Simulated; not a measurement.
# Yb4Mg: what a guessed cell relaxes into, part 2 of 4

The task: take a trial cell of Yb4Mg to zero force and stress.

DFT PBE, scalar-relativistic, plane waves, PAW. Earlier steps stand in the parts before.

**3. Rough relaxation on the coarse mesh**

The input, input.yaml:

```yaml
crystal:
  lattice:
    - [4.89496106, 0.0, 0.0]
    - [0.0, 4.89496106, 0.0]
    - [0.0, 0.0, 4.89496106]
  atoms:
    - { symbol: Yb, position: [0.0, 0.5, 0.5] }
    - { symbol: Yb, position: [0.5, 0.0, 0.5] }
    - { symbol: Yb, position: [0.5, 0.5, 0.0] }
    - { symbol: Yb, position: [0.0, 0.0, 0.0] }
    - { symbol: Mg, position: [0.5, 0.5, 0.5] }
basis:
  ecutwfc: 420
kpoints:
  mp_grid: { grid: [4, 4, 4] }
hamiltonian:
  xc: pbe
scf:
  occupations: { method: gaussian, width: 0.1 }
  lower_state_search: "off"
output:
  forces: true
  stress: true
  eigenvalues: true
relax:
  adjacent_minimum: "off"
  f_tol: 0.04
  max_steps: 70
  cell: { stress_tol: 0.4 }
```

Started as:

```
$ dft run input.yaml --threads 1 --pin off --max-ram 2560MiB --backend cpu --events-out ev --progress --plain --runs-dir out
```

The log of the run:

```text
Warning: RAYON_NUM_THREADS=1 ignored (pool sized by the plan → 1); use --threads N
Engine: dft, aarch64-unknown-linux-gnu
Pseudopotentials: kind: paw
Pseudopotential: Yb, paw, valence charge 24, recommended cutoff 420 eV (normal), Yb.paw
Pseudopotential: Mg, paw, valence charge 10, recommended cutoff 420 eV (normal), Mg.paw
Functional definition: PBE
  parameter kappa = 0.804
  parameter beta = 0.06672455060314922
  exchange = pbe_x(kappa = kappa, mu = beta*pi^2/3)
  correlation = pbe_c(beta = beta)
Crystal: 5 atoms, lattice volume = 117.286 Å³
Basis set: ecut = 420 eV, 2301 PW (Γ), exchange–correlation on 72×72×72 points (8 copies of the dense FFT grid, shifted against one another)
Bands: 64, of which v1, the nominal top of the filled ones, is band 53 counted from 1 (52 counted from 0)
Symmetry: 48 space group operations
Space group: Pm-3m (ITA 221), of the structure as read, at distance tolerance 4.9e-5 Å
k-points: 10 of 64
Non-local potential: Yb, projectors of the file, l = 0: 3, l = 1: 2, l = 2: 2, l = 3: 3
Non-local potential: Mg, projectors of the file, l = 0: 3, l = 1: 2, l = 2: 1
PAW form: soft (Blöchl's): semilocal exchange-correlation on the pseudo side does not see the compensation charge
PAW one-centre angular grid: Yb, 590 points (default); XC on 64 Gauss nodes
PAW one-centre angular grid: Mg, 110 points (default); XC on 64 Gauss nodes
Initial density: superposition of atomic densities (neutral atoms: chi_scale 0, normalization atom), corrected by the library's trained network
Initial wavefunctions: pseudopotential atomic-orbital guess
Functional: x = pbe(κ = 0.804, μ = 0.2195149727645171), c = pbe(β = 0.06672455060314922)
SCF iter   1: F=—  HF=-57097.513607 eV  |F-HF|=—  |Δ(HF+E_count)|=         —  Δρ=5.24e-3  dr2=3.01e-2  ethr=1.77e-3  ⟨swp⟩=6.1  Hψ=2828  notcnv=0  defer=1
preconditioner: auto → Kerker (q_TF=auto, 2.683 Å⁻¹)  [metal: Δε(μ)=0.071 eV  Ē_g=9.044 eV  σ=0.100 eV  W_gap=0.36  n_scr=32 (ndim 8)  ℏωp=32.5 eV  f_vac=0.000  D(μ)=5.82/eV (n_scr^D=56)]
SCF iter   2: F=—  HF=-57097.501520 eV  |F-HF|=—  |Δ(HF+E_count)|=   1.21e-2  Δρ=2.94e-3  dr2=1.13e-2  ethr=2.84e-5  ⟨swp⟩=2.0  Hψ=1234  notcnv=0  defer=1
SCF iter   3: F=—  HF=-57097.497738 eV  |F-HF|=—  |Δ(HF+E_count)|=   3.78e-3  Δρ=7.30e-4  dr2=1.09e-3  ethr=1.07e-5  ⟨swp⟩=1.2  Hψ=602  notcnv=0  defer=1
SCF iter   4: F=—  HF=-57097.497658 eV  |F-HF|=—  |Δ(HF+E_count)|=   7.99e-5  Δρ=3.11e-4  dr2=1.25e-4  ethr=1.03e-6  ⟨swp⟩=2.1  Hψ=1119  notcnv=0  defer=1
SCF iter   5: F=—  HF=-57097.497648 eV  |F-HF|=—  |Δ(HF+E_count)|=   9.56e-6  Δρ=1.50e-4  dr2=2.82e-5  ethr=1.18e-7  ⟨swp⟩=2.3  Hψ=1121  notcnv=0  defer=1
SCF iter   6: F=—  HF=-57097.497622 eV  |F-HF|=—  |Δ(HF+E_count)|=   2.66e-5  Δρ=4.31e-5  dr2=1.33e-6  ethr=2.66e-8  ⟨swp⟩=2.1  Hψ=1130  notcnv=0  defer=1
SCF iter   7: F=—  HF=-57097.497622 eV  |F-HF|=—  |Δ(HF+E_count)|=   1.55e-7  Δρ=2.48e-5  dr2=8.07e-7  ethr=1.25e-9  ⟨swp⟩=3.2  Hψ=1315  notcnv=0  defer=1
SCF iter   8: F=—  HF=-57097.497622 eV  |F-HF|=—  |Δ(HF+E_count)|=   8.89e-8  Δρ=9.18e-6  dr2=1.34e-7  ethr=7.61e-10  ⟨swp⟩=2.0  Hψ=1101  notcnv=0  defer=1
SCF iter   9: F=-57097.497622 eV  HF=-57097.497622 eV  |F-HF|=2.16e-9  |Δ(HF+E_count)|=   8.78e-9  Δρ=1.86e-6  dr2=4.76e-9  ethr=9.43e-11  ⟨swp⟩=10.9  Hψ=3406  notcnv=0
SCF 1 converged in 9 iterations: F = -57097.497622 eV  dr2 = 4.76e-9
relax step   1: F+E_penalty+E_count = -57097.49762171 eV  Δ(F+E_penalty+E_count) = +0.000e0 eV  max|allowed force component| = 3.555e-28 eV/Å  Δτ_max = 0.0000 Å  P = +23.780 GPa  Ω = 117.286 Å³  (9 SCF iters, dr2 threshold 1.00e-7 eV, accepted)
Crystal: 5 atoms, lattice volume = 135.289 Å³
Basis set: ecut = 420 eV, 2601 PW (Γ), exchange–correlation on 72×72×72 points (8 copies of the dense FFT grid, shifted against one another)
Initial density: handed on by an earlier stage of this run
Initial wavefunctions: those handed on with the density
iter 1 solved again at ethr=2.07e-3 eV; its pass at ethr=3.10e-3 eV (dr2=2.19e0 eV) is discarded
SCF iter   1: F=—  HF=-57099.936677 eV  |F-HF|=—  |Δ(HF+E_count)|=         —  Δρ=4.39e-2  dr2=2.18e0  ethr=2.07e-3  ⟨swp⟩=1.2  Hψ=4301  notcnv=0
preconditioner: auto → Kerker (q_TF=auto, 2.620 Å⁻¹)  [metal: Δε(μ)=0.043 eV  Ē_g=9.193 eV  σ=0.100 eV  W_gap=0.23  n_scr=32 (ndim 8)  ℏωp=30.3 eV  f_vac=0.000  D(μ)=7.22/eV (n_scr^D=80)]
SCF iter   2: F=—  HF=-57099.619099 eV  |F-HF|=—  |Δ(HF+E_count)|=   3.18e-1  Δρ=5.73e-3  dr2=4.94e-2  ethr=2.06e-3  ⟨swp⟩=3.0  Hψ=1135  notcnv=0
SCF iter   3: F=—  HF=-57099.593724 eV  |F-HF|=—  |Δ(HF+E_count)|=   2.54e-2  Δρ=4.90e-3  dr2=4.88e-2  ethr=4.66e-5  ⟨swp⟩=2.7  Hψ=1392  notcnv=0
SCF iter   4: F=—  HF=-57099.579650 eV  |F-HF|=—  |Δ(HF+E_count)|=   1.41e-2  Δρ=1.76e-3  dr2=4.95e-3  ethr=4.60e-5  ⟨swp⟩=2.1  Hψ=933  notcnv=0
SCF iter   5: F=—  HF=-57099.581220 eV  |F-HF|=—  |Δ(HF+E_count)|=   1.57e-3  Δρ=7.11e-4  dr2=7.01e-4  ethr=4.67e-6  ⟨swp⟩=2.7  Hψ=1309  notcnv=0
SCF iter   6: F=—  HF=-57099.581068 eV  |F-HF|=—  |Δ(HF+E_count)|=   1.52e-4  Δρ=2.56e-4  dr2=1.83e-4  ethr=6.61e-7  ⟨swp⟩=2.4  Hψ=1144  notcnv=0
SCF iter   7: F=—  HF=-57099.581075 eV  |F-HF|=—  |Δ(HF+E_count)|=   7.20e-6  Δρ=1.59e-4  dr2=6.02e-5  ethr=1.73e-7  ⟨swp⟩=2.4  Hψ=1044  notcnv=0
SCF iter   8: F=—  HF=-57099.581068 eV  |F-HF|=—  |Δ(HF+E_count)|=   7.05e-6  Δρ=6.34e-5  dr2=7.00e-6  ethr=5.68e-8  ⟨swp⟩=2.2  Hψ=1006  notcnv=0
SCF iter   9: F=—  HF=-57099.581068 eV  |F-HF|=—  |Δ(HF+E_count)|=   5.77e-8  Δρ=2.20e-5  dr2=7.23e-7  ethr=6.60e-9  ⟨swp⟩=2.1  Hψ=824  notcnv=0
SCF iter  10: F=-57099.581068 eV  HF=-57099.581068 eV  |F-HF|=4.49e-8  |Δ(HF+E_count)|=   7.99e-8  Δρ=5.87e-6  dr2=5.38e-8  ethr=4.72e-10  ⟨swp⟩=13.5  Hψ=3957  notcnv=0
SCF 2 converged in 10 iterations: F = -57099.581068 eV  dr2 = 5.38e-8
relax step   2: F+E_penalty+E_count = -57099.58106797 eV  Δ(F+E_penalty+E_count) = -2.083e0 eV  max|allowed force component| = 1.746e-29 eV/Å  Δτ_max = 0.0000 Å  P = +13.959 GPa  Ω = 135.289 Å³  energy of the carried Pulay correction = -3.952e-3 eV  (10 SCF iters, dr2 threshold 5.00e-7 eV, accepted)
Crystal: 5 atoms, lattice volume = 155.046 Å³
Basis set: ecut = 420 eV, 2969 PW (Γ), exchange–correlation on 72×72×72 points (8 copies of the dense FFT grid, shifted against one another)
iter 1 solved again at ethr=1.32e-3 eV; its pass at ethr=3.10e-3 eV (dr2=1.40e0 eV) is discarded
SCF iter   1: F=—  HF=-57101.085144 eV  |F-HF|=—  |Δ(HF+E_count)|=         —  Δρ=3.26e-2  dr2=1.42e0  ethr=1.32e-3  ⟨swp⟩=1.0  Hψ=4183  notcnv=0
preconditioner: auto → Kerker (q_TF=auto, 2.561 Å⁻¹)  [metal: Δε(μ)=0.023 eV  Ē_g=8.970 eV  σ=0.100 eV  W_gap=0.13  n_scr=32 (ndim 8)  ℏωp=28.3 eV  f_vac=0.000  D(μ)=11.66/eV (n_scr^D=122)]
SCF iter   2: F=—  HF=-57100.885306 eV  |F-HF|=—  |Δ(HF+E_count)|=   2.00e-1  Δρ=4.58e-3  dr2=6.61e-2  ethr=1.32e-3  ⟨swp⟩=2.9  Hψ=1101  notcnv=0
SCF iter   3: F=—  HF=-57100.871119 eV  |F-HF|=—  |Δ(HF+E_count)|=   1.42e-2  Δρ=2.14e-3  dr2=2.36e-2  ethr=6.24e-5  ⟨swp⟩=2.1  Hψ=1247  notcnv=0
SCF iter   4: F=—  HF=-57100.864990 eV  |F-HF|=—  |Δ(HF+E_count)|=   6.13e-3  Δρ=1.16e-3  dr2=6.79e-3  ethr=2.23e-5  ⟨swp⟩=2.0  Hψ=1114  notcnv=0
SCF iter   5: F=—  HF=-57100.864430 eV  |F-HF|=—  |Δ(HF+E_count)|=   5.60e-4  Δρ=7.22e-4  dr2=9.60e-4  ethr=6.41e-6  ⟨swp⟩=2.1  Hψ=997  notcnv=0
SCF iter   6: F=—  HF=-57100.864343 eV  |F-HF|=—  |Δ(HF+E_count)|=   8.67e-5  Δρ=1.76e-4  dr2=6.68e-5  ethr=9.06e-7  ⟨swp⟩=2.5  Hψ=1150  notcnv=0
SCF iter   7: F=—  HF=-57100.864240 eV  |F-HF|=—  |Δ(HF+E_count)|=   1.04e-4  Δρ=6.88e-5  dr2=9.97e-6  ethr=6.31e-8  ⟨swp⟩=2.6  Hψ=1154  notcnv=0
SCF iter   8: F=—  HF=-57100.864238 eV  |F-HF|=—  |Δ(HF+E_count)|=   1.15e-6  Δρ=2.09e-5  dr2=7.89e-7  ethr=9.41e-9  ⟨swp⟩=2.0  Hψ=1050  notcnv=0
SCF iter   9: F=—  HF=-57100.864239 eV  |F-HF|=—  |Δ(HF+E_count)|=   1.01e-7  Δρ=1.88e-5  dr2=5.20e-7  ethr=4.72e-10  ⟨swp⟩=12.6  Hψ=3671  notcnv=0
SCF iter  10: F=-57100.864239 eV  HF=-57100.864239 eV  |F-HF|=2.06e-8  |Δ(HF+E_count)|=   5.82e-8  Δρ=4.12e-6  dr2=3.10e-8  ethr=4.72e-10  ⟨swp⟩=5.0  Hψ=2637  notcnv=0
SCF 3 converged in 10 iterations: F = -57100.864239 eV  dr2 = 3.10e-8
relax step   3: F+E_penalty+E_count = -57100.86423850 eV  Δ(F+E_penalty+E_count) = -1.283e0 eV  max|allowed force component| = 1.761e-28 eV/Å  Δτ_max = 0.0000 Å  P = +7.485 GPa  Ω = 155.046 Å³  energy of the carried Pulay correction = -7.694e-3 eV  (10 SCF iters, dr2 threshold 5.00e-7 eV, accepted)
[... 15 lines left out ...]
relax step   4: F+E_penalty+E_count = -57101.54082836 eV  Δ(F+E_penalty+E_count) = -6.766e-1 eV  max|allowed force component| = 6.311e-29 eV/Å  Δτ_max = 0.0000 Å  P = +2.770 GPa  Ω = 176.639 Å³  energy of the carried Pulay correction = -1.122e-2 eV  (10 SCF iters, dr2 threshold 5.00e-7 eV, accepted)
[... 13 lines left out ...]
relax step   5: F+E_penalty+E_count = -57101.64025183 eV  Δ(F+E_penalty+E_count) = -9.942e-2 eV  max|allowed force component| = 3.650e-29 eV/Å  Δτ_max = 0.0000 Å  P = -0.792 GPa  Ω = 192.335 Å³  energy of the carried Pulay correction = -1.348e-2 eV  (8 SCF iters, dr2 threshold 5.00e-7 eV, accepted)
[... 11 lines left out ...]
relax step   6: F+E_penalty+E_count = -57101.64861701 eV  Δ(F+E_penalty+E_count) = -8.365e-3 eV  max|allowed force component| = 1.504e-29 eV/Å  Δτ_max = 0.0000 Å  P = +0.110 GPa  Ω = 188.609 Å³  energy of the carried Pulay correction = -1.297e-2 eV  (6 SCF iters, dr2 threshold 5.00e-7 eV, accepted)
[... 14 lines left out ...]
relax step   7: F+E_penalty+E_count = -57101.81362249 eV  Δ(F+E_penalty+E_count) = -1.650e-1 eV  max|allowed force component| = 3.421e-29 eV/Å  Δτ_max = 0.0000 Å  P = +1.991 GPa  Ω = 188.609 Å³  stress off target by 1.99e0 GPa  SCF on the basis re-selected at this cell (its energy is not comparable with the rows above)  (9 SCF iters)
[... 14 lines left out ...]
relax step   8: F+E_penalty+E_count = -57101.88693427 eV  Δ(F+E_penalty+E_count) = -7.331e-2 eV  max|allowed force component| = 2.394e-28 eV/Å  Δτ_max = 0.0000 Å  P = +1.126 GPa  Ω = 196.411 Å³  energy of the carried Pulay correction = -1.987e-3 eV  (8 SCF iters, dr2 threshold 5.00e-7 eV, accepted)
[... 13 lines left out ...]
relax step   9: F+E_penalty+E_count = -57101.92639706 eV  Δ(F+E_penalty+E_count) = -3.946e-2 eV  max|allowed force component| = 2.530e-29 eV/Å  Δτ_max = 0.0000 Å  P = +0.125 GPa  Ω = 207.582 Å³  energy of the carried Pulay correction = -4.614e-3 eV  (8 SCF iters, dr2 threshold 5.00e-7 eV, accepted)
iter 1 solved again at ethr=4.43e-7 eV; its pass at ethr=3.10e-3 eV (dr2=4.69e-4 eV) is discarded
SCF iter   1: F=—  HF=-57101.932271 eV  |F-HF|=—  |Δ(HF+E_count)|=         —  Δρ=1.41e-4  dr2=7.61e-6  ethr=4.43e-7  ⟨swp⟩=4.0  Hψ=5036  notcnv=0
preconditioner: auto → Kerker (q_TF=auto, 2.439 Å⁻¹)  [metal: Δε(μ)=0.003 eV  Ē_g=8.495 eV  σ=0.100 eV  W_gap=0.02  n_scr=56 (ndim 8)  ℏωp=24.5 eV  f_vac=0.000  D(μ)=10.23/eV (n_scr^D=80)]
SCF iter   2: F=—  HF=-57101.932287 eV  |F-HF|=—  |Δ(HF+E_count)|=   1.57e-5  Δρ=1.01e-4  dr2=1.37e-5  ethr=7.18e-9  ⟨swp⟩=2.5  Hψ=1320  notcnv=0
SCF iter   3: F=—  HF=-57101.932256 eV  |F-HF|=—  |Δ(HF+E_count)|=   3.04e-5  Δρ=2.23e-5  dr2=1.76e-6  ethr=7.18e-9  ⟨swp⟩=2.0  Hψ=1108  notcnv=0
SCF iter   4: F=—  HF=-57101.932257 eV  |F-HF|=—  |Δ(HF+E_count)|=   6.83e-7  Δρ=8.69e-6  dr2=2.64e-7  ethr=1.66e-9  ⟨swp⟩=2.2  Hψ=1082  notcnv=0
SCF iter   5: F=—  HF=-57101.932257 eV  |F-HF|=—  |Δ(HF+E_count)|=   1.09e-8  Δρ=1.42e-6  dr2=1.08e-8  ethr=2.49e-10  ⟨swp⟩=2.4  Hψ=1154  notcnv=0
SCF iter   6: F=—  HF=-57101.932257 eV  |F-HF|=—  |Δ(HF+E_count)|=   4.90e-9  Δρ=8.59e-7  dr2=3.63e-9  ethr=3.02e-12  ⟨swp⟩=9.0  Hψ=3638  notcnv=0
SCF iter   7: F=-57101.932257 eV  HF=-57101.932257 eV  |F-HF|=1.46e-10  |Δ(HF+E_count)|=  5.09e-10  Δρ=2.11e-7  dr2=1.86e-10  ethr=3.02e-12  ⟨swp⟩=5.0  Hψ=2656  notcnv=0
SCF 10 converged in 7 iterations: F = -57101.932257 eV  dr2 = 1.86e-10
relax step  10: F+E_penalty+E_count = -57101.93225714 eV  Δ(F+E_penalty+E_count) = -5.860e-3 eV  max|allowed force component| = 2.149e-29 eV/Å  Δτ_max = 0.0000 Å  P = +0.143 GPa  Ω = 207.582 Å³  stress off target by 1.43e-1 GPa  SCF on the basis re-selected at this cell (its energy is not comparable with the rows above)  (7 SCF iters)
basis re-selected at this cell: Δ(F+E_penalty+E_count) = -5.860e-3 eV, ΔP = +0.018 GPa vs the last step (what re-selecting the basis moved, of the pressure what is left beyond the Pulay correction that the steps carried, after the strain that the cell walked since its last selection, with what the two solves' SCF thresholds leave and, on support functions, any second-order correction that the steps lacked; it is no measure of the basis error at this ecutwfc). This SCF's stress stands 1.43e-1 GPa from its target on what of the cell is left free (relax.cell.stress_tol is 4.00e-1 GPa) and its largest allowed force component is 2.15e-29 eV/Å (relax.f_tol is 4.00e-2 eV/Å): within both
SCF converged after 7 iterations
Free energy (F): -57101.932257 eV
Harris-Foulkes:  -57101.932257 eV  (|F-HF|=1.46e-10)
Internal energy: -57101.881118 eV  (E = F + TS)
E sigma→0 (E₀):  -57101.906687 eV
Entropy (-TS):   -0.051140 eV (-10.228 meV/atom)
Fermi energy:    7.566951 eV
--- Per-component energies (eV) ---
  E_band       = -637.340359
  E_kinetic    = 1475.228739
  E_local      = -29344.727888  (includes V_loc(G=0)·N_el)
  E_nonlocal   = 2323.998691
  E_hartree    = 12664.421089
  E_xc         = -672.426504
  E_vxc        = -837.773720  (∫ρ·V_xc dr)
  E_paw        = -29722.319266  (= ΣΔE_a)
  E_vpaw       = 417.092042  (= ΣTr[D̂ρ^β])
  E_aug_tail   = 0.000011  (compensation charges beyond the density's cutoff)
  E_ewald      = -13826.055990
  E_smearing   = -0.051140  (= −TS)
  E_closure    = -0.000000  (closes the sum)
  Σ components = -57101.932257   (vs F -57101.932257, Δ=0.00e0)
--- Forces (eV/Å), atoms counted from 1 ---
  atom   1  Yb     0.00000000     0.00000000    -0.00000000
  atom   2  Yb    -0.00000000    -0.00000000    -0.00000000
  atom   3  Yb    -0.00000000    -0.00000000     0.00000000
  atom   4  Yb    -0.00000000     0.00000000    -0.00000000
  atom   5  Mg    -0.00000000    -0.00000000     0.00000000
  max |Σ_I F_I| component: 5.03e-29 eV/Å
--- Stress (GPa, compression-positive) ---
        0.143042      -0.000000       0.000000
       -0.000000       0.143042       0.000000
        0.000000       0.000000       0.143042
  P = ⅓ Tr σ = 0.1430 GPa (1.430 kbar)
--- Band table (eV; the first three rows and the last of 10) ---
  k-point 0: bands = ["-68.0527", "-44.3001", "-44.1733", "-44.1706", "-44.1706", "-34.8115", "-34.8115", "-34.8115", "-16.7323", "-16.7323", "-16.7323", "-16.6427", "-16.6427", "-16.6427", "-16.5489", "-16.5489", "-16.5489", "-16.5416", "-16.5416", "-16.5416", "2.4792", "5.5451", "6.9200", "6.9200", "7.0645", "7.0645", "7.0645", "7.1415", "7.1415", "7.1415", "7.1568", "7.1677", "7.1677", "7.1677", "7.1966", "7.1966", "7.1966", "7.2243", "7.2243", "7.2349", "7.2349", "7.2349", "7.2390", "7.2390", "7.2390", "7.2398", "7.2398", "7.2398", "7.2440", "7.2749", "7.2749", "7.2749", "7.8446", "7.8446", "7.8446", "7.9025", "7.9025", "7.9025", "10.0017", "10.0017", "10.0017", "10.7860", "10.7860", "11.6429"]
  k-point 1: bands = ["-68.0527", "-44.3001", "-44.1730", "-44.1710", "-44.1706", "-34.8115", "-34.8115", "-34.8113", "-16.7305", "-16.7305", "-16.7296", "-16.6409", "-16.6409", "-16.6399", "-16.5501", "-16.5501", "-16.5498", "-16.5492", "-16.5442", "-16.5442", "2.7888", "5.2422", "6.4384", "7.0747", "7.0747", "7.1034", "7.1216", "7.1434", "7.1434", "7.1606", "7.1615", "7.1615", "7.1658", "7.1772", "7.1974", "7.1974", "7.2036", "7.2190", "7.2242", "7.2347", "7.2347", "7.2361", "7.2375", "7.2375", "7.2403", "7.2425", "7.2427", "7.2427", "7.2549", "7.2692", "7.2692", "7.3497", "7.6628", "7.6628", "8.0379", "8.0379", "8.1161", "8.3821", "9.5888", "9.6581", "10.1368", "10.1368", "10.2548", "10.9378"]
  k-point 2: bands = ["-68.0527", "-44.3001", "-44.1724", "-44.1716", "-44.1706", "-34.8115", "-34.8115", "-34.8111", "-16.7286", "-16.7286", "-16.7268", "-16.6390", "-16.6390", "-16.6360", "-16.5590", "-16.5510", "-16.5510", "-16.5495", "-16.5472", "-16.5472", "3.3460", "4.3983", "6.8357", "7.0483", "7.0905", "7.0905", "7.1472", "7.1472", "7.1477", "7.1477", "7.1674", "7.1682", "7.1738", "7.1757", "7.1928", "7.1977", "7.1977", "7.2242", "7.2308", "7.2308", "7.2309", "7.2329", "7.2393", "7.2397", "7.2397", "7.2542", "7.2543", "7.2543", "7.2554", "7.2554", "7.2795", "7.5691", "7.5691", "7.8777", "8.0853", "8.0853", "8.0978", "8.5046", "9.0271", "9.1804", "9.7546", "9.8789", "10.4443", "10.4443"]
  k-point 9: bands = ["-68.0527", "-44.3001", "-44.1716", "-44.1716", "-44.1716", "-34.8111", "-34.8111", "-34.8111", "-16.7349", "-16.7349", "-16.7349", "-16.6972", "-16.6053", "-16.6053", "-16.5722", "-16.5722", "-16.5722", "-16.5273", "-16.5273", "-16.5273", "5.1968", "5.3894", "5.3894", "5.3894", "6.1060", "7.1143", "7.1143", "7.1143", "7.1325", "7.1539", "7.1539", "7.1539", "7.1559", "7.1559", "7.1874", "7.1874", "7.1874", "7.1875", "7.1875", "7.2068", "7.2068", "7.2068", "7.2292", "7.2292", "7.2292", "7.2377", "7.2513", "7.2710", "7.2710", "7.2710", "7.2807", "7.2807", "7.2807", "7.4805", "7.4805", "7.4805", "9.1745", "9.1745", "9.1745", "10.0101", "10.0101", "10.0101", "10.0579", "10.0579"]
--- Relaxed structure (8 steps of the walk, 8 accepted, 2 SCFs on fresh bases) ---
  F+E_penalty+E_count = -57101.93225714 eV   max|allowed force component| = 2.149e-29 eV/Å   (the final SCF, on the basis selected at the relaxed cell)
  cell:  # Å, volume = 207.5817 Å³
    - [5.921017212628884, -3.143679398807083e-33, 6.740754805355327e-34]
    - [-2.3512394737727512e-33, 5.921017212628884, -3.209883240645393e-34]
    - [-1.3802497934775189e-33, -3.209883240645393e-34, 5.921017212628883]
  atoms:
    - { symbol: Yb, position: [-2.3082490072269044e-34, 0.5, 0.5] }
    - { symbol: Yb, position: [0.5, 2.7541607472268274e-34, 0.5] }
    - { symbol: Yb, position: [0.5, 0.5, -2.9115413613648064e-34] }
    - { symbol: Yb, position: [-2.3082490072167654e-34, 1.7049566530539286e-34, 1.049204094200588e-35] }
    - { symbol: Mg, position: [0.5, 0.5, 0.5] }
```

Run time: 80 s. Hardware: 1 thread of Arm Neoverse V2, shared host; peak memory 0.46 GiB.

Relaxation path:

| step | energy from step 1 (eV/cell) | largest force component (eV/Å) | pressure (GPa) | volume (Å³) |
| --- | --- | --- | --- | --- |
| 1 | 0.0000 | 0.0000 | 23.78 | 117.29 |
| 2 | -2.0834 | 0.0000 | 13.96 | 135.29 |
| 3 | -3.3666 | 0.0000 | 7.49 | 155.05 |
| 4 | -4.0432 | 0.0000 | 2.77 | 176.64 |
| 5 | -4.1426 | 0.0000 | -0.79 | 192.34 |
| 6 | -4.1510 | 0.0000 | 0.11 | 188.61 |
| 7 | -4.3160 | 0.0000 | 1.99 | 188.61 |
| 8 | -4.3893 | 0.0000 | 1.13 | 196.41 |
| 9 | -4.4288 | 0.0000 | 0.12 | 207.58 |
| 10 | -4.4346 | 0.0000 | 0.14 | 207.58 |

Step 1 is the start. Steps 7, 10 each repeat the geometry before them on a plane-wave basis chosen anew, so the energy can jump there without any move.

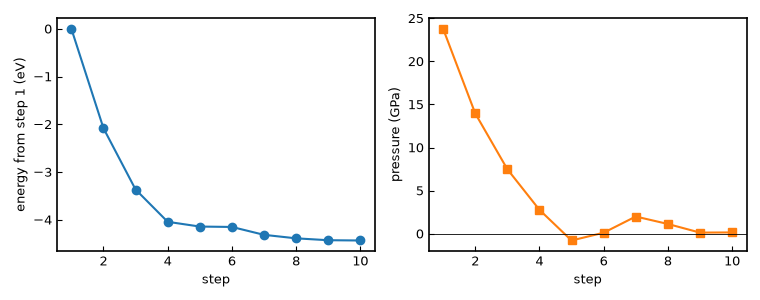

Energy and pressure along the relaxation.

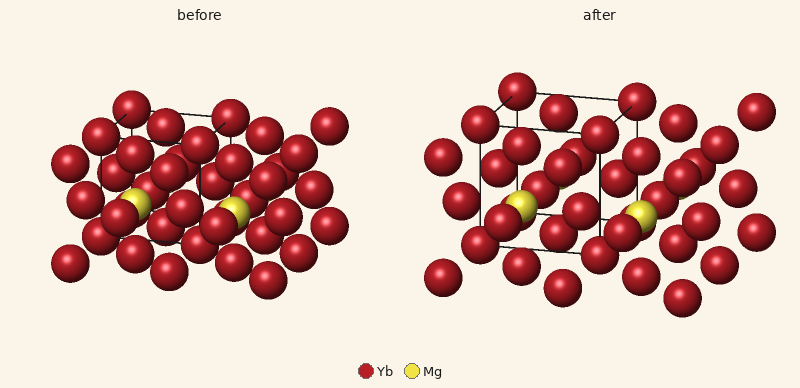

The structure before (left) and after (right) the relaxation, drawn at the same scale.

|  | before | after | change |
| --- | --- | --- | --- |
| a (Å) | 4.895 | 5.921 | +21.0 % |
| b (Å) | 4.895 | 5.921 | +21.0 % |
| c (Å) | 4.895 | 5.921 | +21.0 % |
| volume (Å³/atom) | 23.46 | 41.52 | +77.0 % |
| shortest distance (Å) | 2.447 | 2.961 | +21.0 % |
| space group (0.01 Å) | Pm-3m | Pm-3m | same |

Forces and stress were held to the start's 48 operations: a distortion of lower symmetry was not tested.

(Part 2 of 4 ends here.)
